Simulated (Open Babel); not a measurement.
# Run report: C₃H₇ClF₂Si, geometry relaxation

- system: C₃H₇ClF₂Si
- method: UFF (Open Babel 3.2.1)

The geometry: force field.

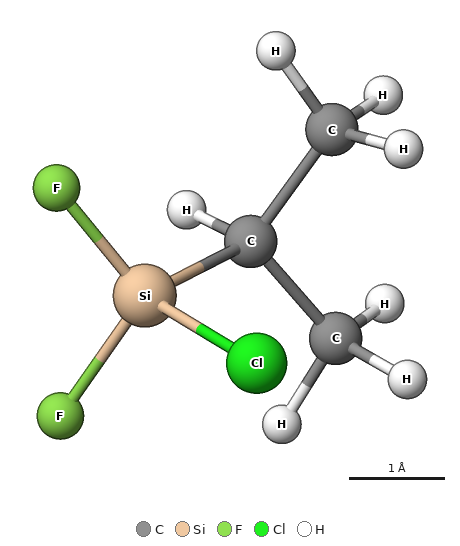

*The starting structure (ball-and-stick view, seen at a tilt).*

Bond lengths as drawn: Cl–Si 2.06 Å, C–C 1.51 Å, C–H 1.03 to 1.15 Å, C–Si 1.91 Å and F–Si 1.54 to 1.65 Å.

### Input (ff.py)
```python
import json, sys
from openbabel import openbabel as ob, pybel

mol = next(pybel.readfile("sdf", "input.sdf"))
start = [list(a.coords) for a in mol.atoms]
symbols = [ob.GetSymbol(a.atomicnum) for a in mol.atoms]
print("formula", mol.formula, " perceived SMILES", mol.write("can").split()[0])

ff = ob.OBForceField.FindForceField("UFF")
if not ff.Setup(mol.OBMol):
    sys.exit("force field parameters are missing for this molecule")
unit = ff.GetUnit()
to_kcal = 1.0 if unit.startswith("kcal") else 1 / 4.184
e0 = ff.Energy()
print(f"start energy {e0:.5f} {unit}")
ff.RandomRotorSearch(50, 50)
print(f"after the rotor search {ff.Energy():.5f} {unit}")
path = []
ff.ConjugateGradientsInitialize(5000, 0.0001)
step, going = 0, True
while going and step < 5000:
    going = ff.ConjugateGradientsTakeNSteps(250)
    step += 250
    ff.GetCoordinates(mol.OBMol)
    path.append((step, ff.Energy() * to_kcal, [list(a.coords) for a in mol.atoms]))
    print(f"step {step:5d}  E = {ff.Energy():12.5f} {unit}")
done = step < 5000
print("converged" if done else "step limit reached")
terms = dict(bond=ff.E_Bond(), angle=ff.E_Angle(), stretch_bend=ff.E_StrBnd(), torsion=ff.E_Torsion(), out_of_plane=ff.E_OOP(), van_der_waals=ff.E_VDW(), electrostatic=ff.E_Electrostatic())
for k, e in terms.items():
    print(f"{k:<15} {e:12.5f} {unit}")
print(f"{'total':<15} {ff.Energy():12.5f} {unit}")
print(mol.write("xyz"))
out = dict(symbols=symbols, start=start, start_energy=e0 * to_kcal, energy=ff.Energy() * to_kcal, energy_term_names=list(terms), energy_terms=[e * to_kcal for e in terms.values()])
out.update(final=[list(a.coords) for a in mol.atoms], path=path, success=done)
json.dump(out, open("results.json", "w"))
```

### File input.sdf
```

     RDKit          3D

 14 13  0  0  0  0  0  0  0  0999 V2000
   -1.2248   -0.8777    0.2366 C   0  0  0  0  0  0  0  0  0  0  0  0
    0.1104   -0.3698   -0.2374 C   0  0  0  0  0  0  0  0  0  0  0  0
    1.0762   -0.4802    0.9124 C   0  0  0  0  0  0  0  0  0  0  0  0
    0.1779    1.3526   -1.0601 Si  0  0  0  0  0  4  0  0  0  0  0  0
    1.5878    1.6610   -1.5885 F   0  0  0  0  0  0  0  0  0  0  0  0
   -0.9020    1.3174   -2.3046 F   0  0  0  0  0  0  0  0  0  0  0  0
   -0.4728    2.7738    0.2811 Cl  0  0  0  0  0  0  0  0  0  0  0  0
   -1.1897   -1.8404    0.6036 H   0  0  0  0  0  0  0  0  0  0  0  0
   -1.9886   -0.8064   -0.5599 H   0  0  0  0  0  0  0  0  0  0  0  0
   -1.6685   -0.1923    1.0450 H   0  0  0  0  0  0  0  0  0  0  0  0
    0.4364   -1.0640   -0.9952 H   0  0  0  0  0  0  0  0  0  0  0  0
    0.8547    0.1837    1.7763 H   0  0  0  0  0  0  0  0  0  0  0  0
    1.0915   -1.4818    1.2919 H   0  0  0  0  0  0  0  0  0  0  0  0
    2.0986   -0.2050    0.6276 H   0  0  0  0  0  0  0  0  0  0  0  0
  2  1  1  0
  3  2  1  0
  4  2  1  0
  5  4  1  0
  6  4  1  0
  7  4  1  0
  8  1  1  0
  9  1  1  0
 10  1  1  0
 11  2  1  0
 12  3  1  0
 13  3  1  0
 14  3  1  0
M  END
$$$$
```

Launch command:
```bash
python ff.py
```

### Log
```
formula C3H7ClF2Si  perceived SMILES CC([Si](Cl)(F)F)C
start energy 73.00168 kJ/mol
after the rotor search 3.61607 kJ/mol
step   250  E =      3.61607 kJ/mol
converged
bond                 1.08759 kJ/mol
angle                1.38737 kJ/mol
stretch_bend         0.00000 kJ/mol
torsion              0.18412 kJ/mol
out_of_plane         0.00000 kJ/mol
van_der_waals        0.95699 kJ/mol
electrostatic        0.00000 kJ/mol
total                3.61607 kJ/mol
14

C         -1.26970       -0.82561        0.20231
C          0.13768       -0.42114       -0.24206
C          1.10951       -0.45446        0.93955
Si         0.11089        1.29497       -1.01937
F          1.66336        1.69877       -1.53959
F         -0.93398        1.29438       -2.34305
Cl        -0.54166        2.71730        0.37437
H         -1.25442       -1.85114        0.62896
H         -1.96203       -0.82339       -0.66653
H         -1.65777       -0.12554        0.97319
H          0.48872       -1.14045       -1.01300
H          0.79277        0.25675        1.73252
H          1.14712       -1.47651        1.37314
H          2.13307       -0.18450        0.60244
```

### Summary

```json
{"quantity": "outcome", "value": "converged"}
{"quantity": "total energy", "value": "0.001377 hartree"}
{"quantity": "hardware", "value": "1 thread of Intel Xeon @ 2.90GHz (Ice Lake), 64 GiB of memory available, shared host"}
{"quantity": "peak memory", "value": "0.07 GiB"}
```

The record of the run, not the program, notes: Open Babel gives every UFF torsion about a bond the whole barrier.

The Open Babel run behind this (14 atoms in its input) took 0.12 s (wall time) on one thread of Intel Xeon Platinum 8375C (Ice Lake). The machine was shared with other jobs.
